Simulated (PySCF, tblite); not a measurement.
**C₄H₅BBrF: geometry, infrared bands and NMR shifts**

What infrared bands and NMR shifts should C₄H₅BBrF (`FB(Br)[C@H]1C=CC1`) show?

Programs: tblite 0.8.0 and PySCF 2.14.0, with density-fitted response routines of our own. Each step states its level of theory. These are calculated values for one molecule in the gas phase, unless marked as measured. Atoms count from 0, in the outputs and in this text.

## 1. The starting structure

12 atoms, charge 0, multiplicity 1; geometry from: force field or distance geometry start.

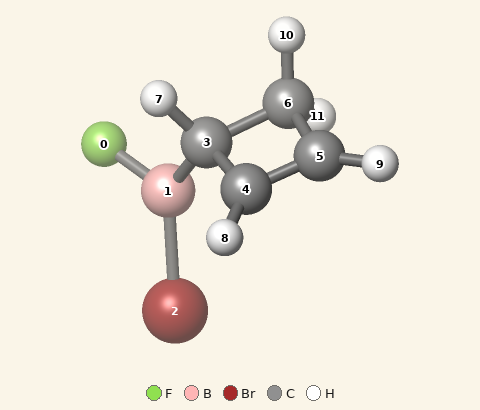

The starting geometry (fluorine green, boron pink, bromine red, carbon grey, hydrogen white), atoms numbered.

## 2. Geometry optimisation with GFN2-xTB

What the job is given:

```
{"job": {"kind": "relax", "xc": "GFN2-xTB", "basis": "xTB"}, "charge": 0, "multiplicity": 1}
F      2.591400    -0.485900     1.223300
B      1.709300    -0.153400     0.081600
Br     2.591400     0.181100    -1.648700
C      0.239300     0.238800     0.480200
C     -0.541300     0.993500    -0.446300
C     -1.468900     0.083900    -0.604300
C     -0.794500    -0.811400     0.332700
H      0.244900     0.715400     1.501900
H     -0.420300     1.992500    -0.907300
H     -2.391200     0.020000    -1.196600
H     -1.327600    -1.007900     1.296400
H     -0.431400    -1.767300    -0.138900
```

On the command line:

```console
> OMP_NUM_THREADS=1 python probes_run.py task.json out
```

The driver reads the jobs from task.json and runs them one after another.

What it wrote:

```text
step      E/eV     max force
  0    -575.55618    4.522
  1    -576.12405    3.026
  2    -576.29983    1.347
  3    -576.36256    0.856
  4    -576.39992    0.431
  5    -576.42493    0.360
  6    -576.43129    0.222
  7    -576.43480    0.186
  8    -576.43675    0.181
  9    -576.43860    0.120
 10    -576.43960    0.084
 11    -576.44045    0.074
 12    -576.44110    0.078
 13    -576.44177    0.103
 14    -576.44246    0.090
 15    -576.44308    0.064
 16    -576.44361    0.059
 17    -576.44421    0.074
 18    -576.44505    0.096
 19    -576.44615    0.113
 20    -576.44723    0.101
 21    -576.44797    0.061
 22    -576.44842    0.066
 23    -576.44876    0.070
 24    -576.44907    0.055
 25    -576.44934    0.043
 26    -576.44957    0.040
 27    -576.44977    0.041
 28    -576.44995    0.040
 29    -576.45010    0.035
 30    -576.45024    0.033
 31    -576.45042    0.037
 32    -576.45060    0.043
 33    -576.45076    0.030
 34    -576.45086    0.035
 35    -576.45095    0.033
 36    -576.45105    0.033
 37    -576.45117    0.032
 38    -576.45126    0.025
 39    -576.45134    0.023
 40    -576.45141    0.027
 41    -576.45150    0.028
 42    -576.45157    0.020
 43    -576.45161    0.016
 44    -576.45164    0.017
 45    -576.45170    0.024
 46    -576.45181    0.041
 47    -576.45205    0.059
 48    -576.45248    0.078
 49    -576.45304    0.095
 50    -576.45374    0.096
 51    -576.45459    0.075
 52    -576.45553    0.092
 53    -576.45680    0.125
 54    -576.45385    0.511
 55    -576.45824    0.083
 56    -576.45881    0.038
 57    -576.45961    0.149
 58    -576.46001    0.082
 59    -576.46121    0.067
 60    -576.46193    0.191
 61    -576.46283    0.100
 62    -576.46372    0.090
 63    -576.46031    0.598
 64    -576.46573    0.191
 65    -576.46681    0.074
 66    -576.46635    0.473
 67    -576.46863    0.082
 68    -576.46946    0.084
 69    -576.46956    0.485
 70    -576.47222    0.070
 71    -576.47304    0.073
 72    -576.47433    0.270
 73    -576.47530    0.124
 74    -576.47626    0.084
 75    -576.47876    0.101
 76    -576.47995    0.152
 77    -576.48078    0.059
 78    -576.48154    0.054
 79    -576.48213    0.065
 80    -576.48238    0.057
 81    -576.48265    0.037
 82    -576.48293    0.031
 83    -576.48305    0.024
 84    -576.48310    0.041
 85    -576.48315    0.016
 86    -576.48318    0.013
 87    -576.48320    0.012
 88    -576.48321    0.011
 89    -576.48323    0.009
```

Step by step: (not every step is listed)

| step | energy from step 0 (eV) | largest force (eV/Å) |
| --- | --- | --- |
| 0 | 0.0000 | 4.5219 |
| 1 | -0.5679 | 3.0256 |
| 2 | -0.7437 | 1.3473 |
| 3 | -0.8064 | 0.8563 |
| 4 | -0.8437 | 0.4314 |
| 5 | -0.8687 | 0.3596 |
| 6 | -0.8751 | 0.2223 |
| 7 | -0.8786 | 0.1864 |
| 8 | -0.8806 | 0.1806 |
| 15 | -0.8869 | 0.0638 |
| 22 | -0.8922 | 0.0661 |
| 29 | -0.8939 | 0.0352 |
| 36 | -0.8949 | 0.0328 |
| 43 | -0.8954 | 0.0158 |
| 50 | -0.8976 | 0.0957 |
| 57 | -0.9034 | 0.1492 |
| 64 | -0.9095 | 0.1914 |
| 71 | -0.9169 | 0.0731 |
| 78 | -0.9254 | 0.0535 |
| 84 | -0.9269 | 0.0407 |
| 85 | -0.9270 | 0.0158 |
| 86 | -0.9270 | 0.0129 |
| 87 | -0.9270 | 0.0122 |
| 88 | -0.9270 | 0.0106 |
| 89 | -0.9271 | 0.0093 |

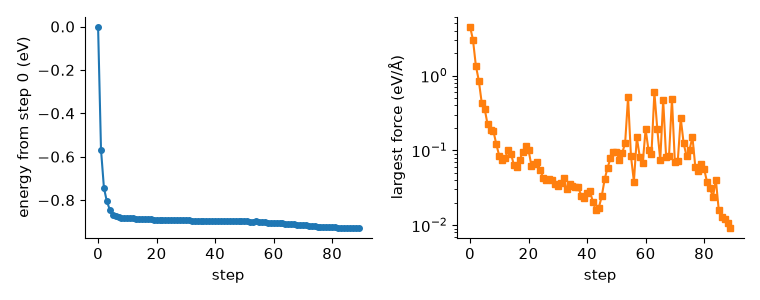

Energy and largest force along the relaxation.

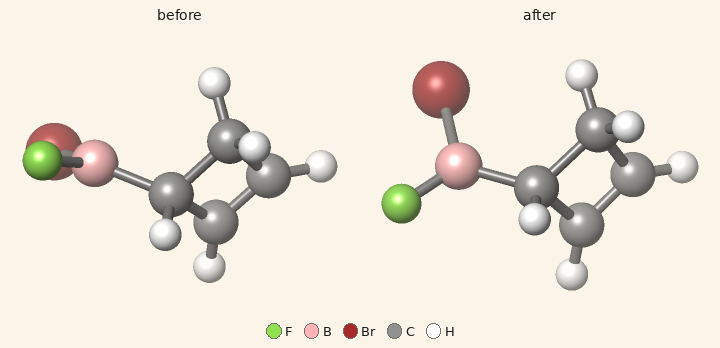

The geometry before (left) and after (right).

Close pairs (by a distance rule), those that changed most:

| bond | before (Å) | after (Å) | change (Å) |
| --- | --- | --- | --- |
| F0–B1 | 1.481 | 1.318 | -0.163 |
| C3–C4 | 1.427 | 1.527 | +0.099 |
| B1–Br2 | 1.971 | 1.878 | -0.092 |
| C3–C6 | 1.481 | 1.562 | +0.081 |
| C5–C6 | 1.461 | 1.501 | +0.040 |
| C6–H11 | 1.126 | 1.089 | -0.037 |
| C3–H7 | 1.127 | 1.094 | -0.034 |
| C4–H8 | 1.107 | 1.074 | -0.033 |

The next job starts from the end point, and lists it.

## 3. Infrared spectrum with GFN2-xTB

What the job is given:

```
{"job": {"kind": "ir", "xc": "GFN2-xTB", "basis": "xTB"}, "charge": 0, "multiplicity": 1}
F      2.742305     0.591786     0.784969
B      1.756901    -0.008894     0.148203
Br     2.250865    -1.008119    -1.363650
C      0.266971     0.180926     0.612433
C     -0.529791     1.113641    -0.296399
C     -1.415013     0.188112    -0.646260
C     -0.799311    -0.884706     0.204215
H      0.201101     0.474944     1.663911
H     -0.367838     2.147453    -0.539406
H     -2.273059     0.177054    -1.291513
H     -1.415311    -1.224122     1.034908
H     -0.416621    -1.748761    -0.337440
```

What it wrote:

```text
mode    cm-1     km/mol
  1      27.0      0.09
  2      89.2      0.65
  3     155.7      3.78
  4     262.7      1.80
  5     291.7     15.85
  6     434.8      0.51
  7     475.4     38.32
  8     538.6     46.02
  9     765.7     86.18
 10     817.3      1.17
 11     850.2      5.26
 12     904.4     40.89
 13     952.0     13.48
 14     996.8      8.04
 15    1018.9     20.47
 16    1038.3     42.57
 17    1076.2     50.91
 18    1134.2     19.11
 19    1146.9     31.14
 20    1188.7     44.63
 21    1196.7    100.03
 22    1245.9      1.69
 23    1285.0    290.01
 24    1450.2      6.15
 25    1657.4      0.93
 26    2942.9     22.64
 27    2994.7     39.97
 28    3006.6     24.91
 29    3122.4     19.55
 30    3142.9     43.56
```

Which atoms move in the most intense modes:

| cm⁻¹ | km/mol | atoms |
| --- | --- | --- |
| 539 | 46.0 | B1 43 %, C3 22 % |
| 766 | 86.2 | H9 37 %, H8 18 %, B1 11 % |
| 1038 | 42.6 | H8 29 %, H9 15 %, H11 15 %, C3 13 % |
| 1076 | 50.9 | H10 31 %, H11 17 %, B1 16 %, H7 16 % |
| 1189 | 44.6 | H7 21 %, B1 16 %, H10 12 %, H8 10 % |
| 1197 | 100.0 | H11 18 %, B1 15 %, H9 13 %, C6 11 % |
| 1285 | 290.0 | B1 38 %, C3 25 %, H7 18 %, F0 10 % |
| 3143 | 43.6 | H9 66 %, H8 25 % |

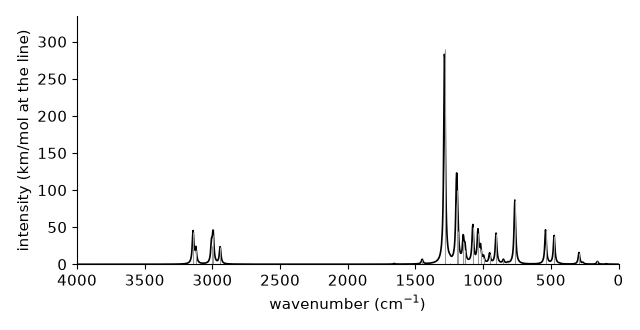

The infrared spectrum from these modes, unscaled. Lines are broadened to a width of 14 cm⁻¹ (Lorentzian).

## 4. NMR shieldings: PBE0/pcSseg-1

The job, as its differences from that of step 3:

```diff
@@ -1,2 +1,2 @@
-{"job": {"kind": "ir", "xc": "GFN2-xTB", "basis": "xTB"}, "charge": 0, "multiplicity": 1}
+{"job": {"kind": "nmr", "xc": "PBE0", "basis": "pcSseg-1"}, "charge": 0, "multiplicity": 1}
 F      2.742305     0.591786     0.784969
```

With the program's defaults for keys left out, this is: GIAO PBE0/pcSseg-1 NMR shielding, non-relativistic, gas phase.

What it wrote:

```text
coarse grid: 50896 points
cycle   1  E = -2853.3462780652  dE = -1.617e-01  |g| = 8.470e-01  |ddm| = 3.308e+00
cycle   2  E = -2853.3104736651  dE =  3.580e-02  |g| = 8.053e-01  |ddm| = 8.130e-01
cycle   3  E = -2853.3998118587  dE = -8.934e-02  |g| = 2.207e-01  |ddm| = 5.751e-01
cycle   4  E = -2853.4067295136  dE = -6.918e-03  |g| = 4.632e-02  |ddm| = 1.300e-01
cycle   5  E = -2853.4070477838  dE = -3.183e-04  |g| = 1.302e-02  |ddm| = 4.132e-02
cycle   6  E = -2853.4070861027  dE = -3.832e-05  |g| = 3.390e-03  |ddm| = 1.265e-02
cycle   7  E = -2853.4070883999  dE = -2.297e-06  |g| = 1.431e-03  |ddm| = 3.744e-03
final grid: 107584 points
cycle   8  E = -2853.4069865467  dE =  9.650e-07  |g| = 2.442e-03  |ddm| = 3.382e-03
cycle   9  E = -2853.4069832934  dE =  3.253e-06  |g| = 4.330e-03  |ddm| = 5.305e-03
cycle  10  E = -2853.4069880332  dE = -4.740e-06  |g| = 2.271e-04  |ddm| = 3.438e-03
cycle  11  E = -2853.4069880456  dE = -1.244e-08  |g| = 1.952e-05  |ddm| = 1.951e-04
cycle  12  E = -2853.4069880456  dE = -4.684e-11  |g| = 6.328e-06  |ddm| = 1.516e-05
converged SCF energy = -2853.4069880456

GIAO shielding tensors (ppm)
atom      isotropic    diamagn.    paramagn.     s11        s22        s33       span
  0 F      166.755     464.118    -297.362      7.234    102.340    390.692    383.458
  1 B       48.647     190.026    -141.380      4.844     68.296     72.800     67.956
  2 Br    2378.883    3124.597    -745.714   1810.983   2591.651   2734.014    923.032
  3 C      145.328     253.132    -107.804    123.122    147.462    165.400     42.279
  4 C       41.899     253.434    -211.535    -68.275     49.236    144.737    213.013
  5 C       36.920     254.378    -217.458    -71.379     33.068    149.072    220.451
  6 C      150.220     248.231     -98.011    135.054    148.933    166.673     31.619
  7 H       28.681      30.498      -1.816     24.653     27.975     33.416      8.763
  8 H       25.565      31.735      -6.170     23.934     25.567     27.194      3.260
  9 H       25.141      31.538      -6.396     23.677     24.868     26.879      3.203
 10 H       28.904      29.167      -0.263     25.373     26.515     34.825      9.452
 11 H       28.820      29.842      -1.022     23.841     30.547     32.072      8.231
```

Run time: 16 s. Hardware: 1 thread of Arm Neoverse V2, shared host; peak memory 0.7 GiB.

The references, computed at this level on geometries of the same kind, shield at (ppm): ¹H TMS 31.72, ¹³C TMS 186.9, ¹⁹F CFCl3 170.9, ¹¹B BF3·OEt2 100.1, ⁷⁹Br HBr 2622. Their shielding less the atom's gives the shift. The references are single molecules in the gas phase, so shifts against H2O, NH3, PH3, H3PO4 or CFCl3 are not on the usual liquid scales and can be off by tens of ppm.

| atoms | environment | σ (ppm) | δ (ppm) | δ scaled to CDCl3 |
| --- | --- | --- | --- | --- |
| C5 | alkene CH | 36.9 | 150.0 | 144.5 |
| C4 | alkene CH | 41.9 | 145.0 | 139.6 |
| C3 | allylic sp3 CH bonded to B | 145.3 | 41.6 | 38.7 |
| C6 | allylic sp3 CH2 | 150.2 | 36.7 | 33.9 |
| H9 | hydrogen on an alkene CH | 25.14 | 6.58 | 6.30 |
| H8 | hydrogen on an alkene CH | 25.57 | 6.15 | 5.91 |
| H7 | hydrogen on an allylic sp3 CH bonded to B | 28.68 | 3.04 | 2.97 |
| H11 | hydrogen on an allylic sp3 CH2 | 28.82 | 2.90 | 2.84 |
| H10 | hydrogen on an allylic sp3 CH2 | 28.90 | 2.81 | 2.76 |
| F0 | fluorine bonded to B | 166.8 | 4.2 | – |
| B1 | boron bonded to C, Br, F | 48.6 | 51.4 | – |
| Br2 | bromine bonded to B | 2379 | 243 | – |

The scaled column applies a straight-line fit of computed shieldings to shifts measured in CDCl3, with any fitted terms for Cl, Br or S neighbours, and one for carbons that bear F (root-mean-square error 0.16 ppm for H, 1.9 ppm for C).

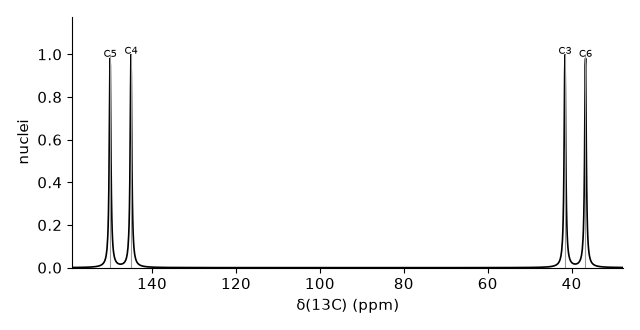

¹³C lines at the computed shifts, without couplings. Lines are broadened to a width of 0.45 ppm (Lorentzian).

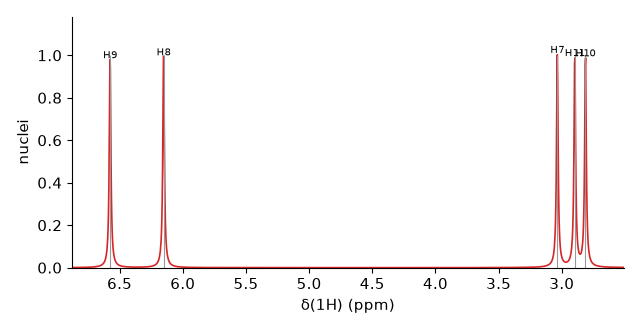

¹H lines at the computed shifts, without couplings. Lines are broadened to a width of 0.02 ppm (Lorentzian).

The run also stored atomic charges by several schemes (e):

| atoms | Mulliken | IAO | Hirshfeld | ESP fit |
| --- | --- | --- | --- | --- |
| F0 | -0.26 | -0.29 | -0.13 | -0.18 |
| B1 | 0.66 | 0.40 | 0.23 | 0.22 |
| Br2 | -0.22 | -0.02 | -0.05 | -0.09 |
| C3 | -0.44 | -0.28 | -0.11 | 0.12 |
| C4 | -0.11 | -0.14 | -0.05 | -0.34 |
| C5 | -0.13 | -0.15 | -0.04 | -0.14 |
| C6 | -0.11 | -0.25 | -0.07 | -0.14 |

IAO charges:

| atom | value (e) |
| --- | --- |
| F0 | -0.29 |
| B1 | 0.40 |
| Br2 | -0.02 |
| C3 | -0.28 |
| C4 | -0.14 |
| C5 | -0.15 |
| C6 | -0.25 |
| H7 | 0.16 |
| H8 | 0.15 |
| H9 | 0.15 |
| H10 | 0.15 |
| H11 | 0.14 |

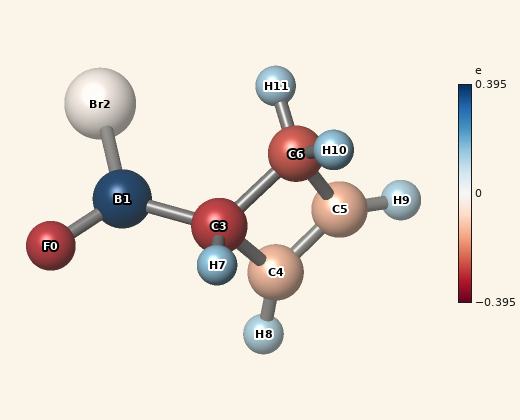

IAO charges, as colours on the atoms.

Mayer bond orders: F0–B1 1.16, B1–Br2 1.11, B1–C3 0.94, C3–C4 1.00, C4–C5 1.79, C5–C6 1.05, C6–C3 1.02.

Ring of atoms C3, C4, C5, C6: NICS(0) 1.4, NICS(1) -2.0, NICS(1)zz -1.4 ppm (means of both faces).

## 5. Outcome

| quantity | value |
| --- | --- |
| strongest single infrared mode (GFN2-xTB) | 1285 cm⁻¹, 290 km/mol |
| zero-point energy (GFN2-xTB) | 51.8 kcal/mol |
| ¹³C shifts against TMS (PBE0/pcSseg-1) | 150.0, 145.0, 41.6, 36.7 ppm |
| ¹H shifts against TMS (PBE0/pcSseg-1) | 6.58, 6.15, 3.04, 2.90, 2.81 ppm |
| ¹⁹F shifts against CFCl3 (PBE0/pcSseg-1) | 4.2 ppm |
| ¹¹B shifts against BF3·OEt2 (PBE0/pcSseg-1) | 51.4 ppm |
| ⁷⁹Br shifts against HBr (PBE0/pcSseg-1) | 243 ppm |

**Reading.** Relaxing lowered the energy by 0.927 eV in 89 steps; the close pair that moved most is F0–B1, from 1.481 to 1.318 Å. No mode is imaginary among the 30: a minimum at this level. The strongest single mode, at 1285 cm⁻¹, is spread over several atoms, B1, C3, H7, F0 among them. GFN2-xTB is a fitted tight-binding method: band positions and strengths are rough. Its intensities can rank the bands wrongly. At PBE0/pcSseg-1: The largest span, 923 ppm, is at Br2, where the paramagnetic term is -746 ppm. Spin-orbit coupling is left out, which matters for shieldings and couplings at and beside the heavy atoms.
